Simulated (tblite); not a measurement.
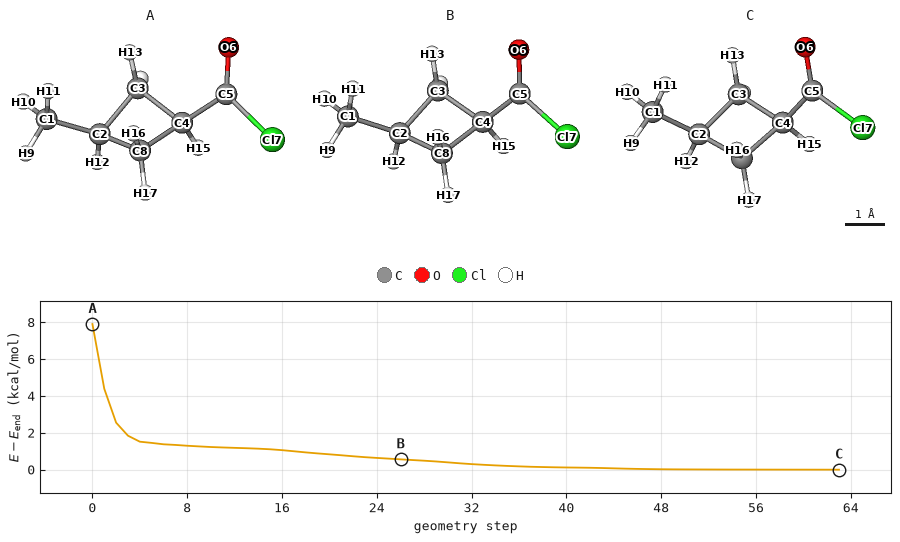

Frames of a relaxation of C6H9ClO, marked on the history of the run. The picture is a ball-and-stick view, seen from a free direction.

Theory: tblite 0.8.0, GFN2-xTB geometry optimisation, gas phase. 

What happens along the run?

Answer. The atom that moves furthest after the best rigid fit is the O atom (0.66 Å). Largest moves by element: O 0.66 Å, Cl 0.53 Å, H 0.50 Å, C 0.40 Å. Some distances before and after: C–C 1.565 → 1.484 Å, C–O 1.220 → 1.184 Å, C–Cl 1.753 → 1.780 Å, C–C 1.564 → 1.540 Å. Among the angles between lasting bonds that change: O–C–Cl 125.1° → 119.6°, C–C–H 110.7° → 114.8°, C–C–C 116.8° → 112.7°. After 63 geometry steps the energy has fallen by 7.90 kcal/mol. Cost: 0.37 s on 1 thread of Arm Neoverse V2, on a shared host. From step 0 to 26: the O atom moves most (0.31 Å), energy −7.34 kcal/mol. From step 26 to 63: the O atom moves most (0.38 Å), energy −0.56 kcal/mol.
